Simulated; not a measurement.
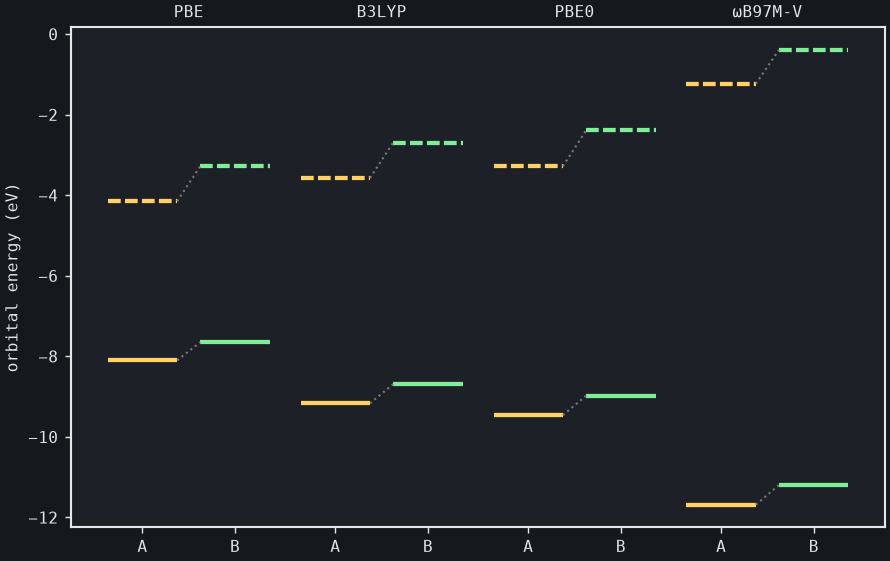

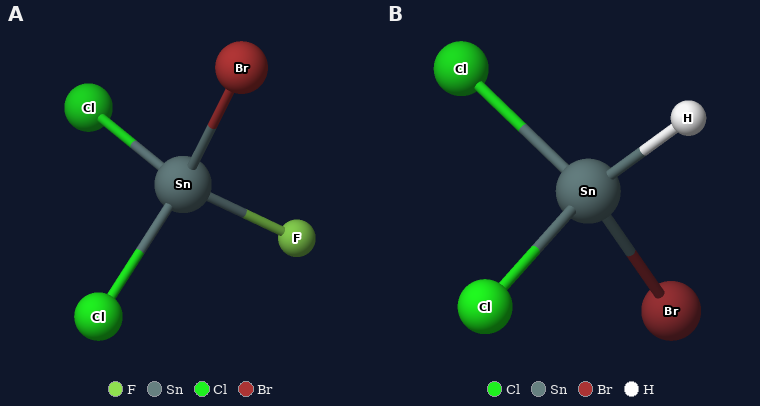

One change: A, SnBrCl₂F (SMILES [F][Sn]([Cl])([Cl])[Br]), becomes B, SnHBrCl₂ (SMILES [Cl][SnH]([Cl])[Br]). F on Sn is replaced by H. HOMO (solid) and LUMO (dashed) computed in def2-TZVPP at PBE0-D4/def2-TZVP geometries, both minima by their frequencies, gas phase.

Q: What does the change do to HOMO and LUMO?

A: PBE: the HOMO rises by 0.45 eV, the LUMO rises by 0.87 eV, and the separation goes from 3.95 to 4.37 eV. B3LYP: the HOMO rises by 0.48 eV, the LUMO rises by 0.88 eV, and the separation goes from 5.59 to 6.00 eV. PBE0: the HOMO rises by 0.48 eV, the LUMO rises by 0.89 eV, and the separation goes from 6.18 to 6.59 eV. ωB97M-V: the HOMO rises by 0.49 eV, the LUMO rises by 0.84 eV, and the separation goes from 10.45 to 10.81 eV.

Q: Do the functionals agree on the effect?

A: They agree on the direction for both levels; the HOMO shift lies between 0.45 and 0.49 eV and the LUMO shift between 0.84 and 0.89 eV, while the separations themselves differ by up to 6.5 eV between functionals.

Known limits of this run: core potentials past krypton; spin-orbit coupling is left out, and with Sn it can shift these values.
